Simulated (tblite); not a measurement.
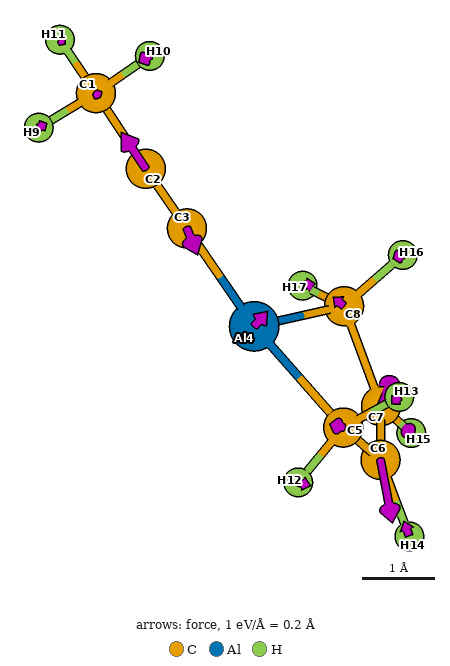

Starting geometry of C$_{7}$H$_{9}$Al with the computed forces as purple arrows. Style: ball-and-stick. Shown from a free direction.

All numbers below come from GFN2-xTB geometry optimisation, gas phase in tblite. 

Is this structure relaxed? If not, where do the atoms go?

Answer. It isn't relaxed: the largest force vector, on C6, is 5.65 eV/Å. The final displacements have little in common with the starting forces (cosine between the two patterns 0.11). The energy falls by 85.7 kJ/mol in 106 geometry steps. The largest moves after the best rigid fit, 0.78 Å, are those of Al4 and H15. Largest moves by element: H 0.78 Å, Al 0.78 Å, C 0.35 Å. Among the contacts that change: C6–C7 1.264 → 1.333 Å, C6–H14 1.137 → 1.084 Å, C1–H10 1.128 → 1.090 Å, C1–C2 1.479 → 1.447 Å. Bond angles that change, for instance: Al4–C5–H12 107.2° → 125.1°, Al4–C8–H17 110.2° → 125.0°, H16–C8–H17 114.4° → 106.0°.

The GFN2-xTB geometry optimisation behind this (17 atoms in its input) needed 1.3 s of wall time on one thread of Arm Neoverse N1, with a peak memory of 0.18 GiB. The host was shared with other jobs.
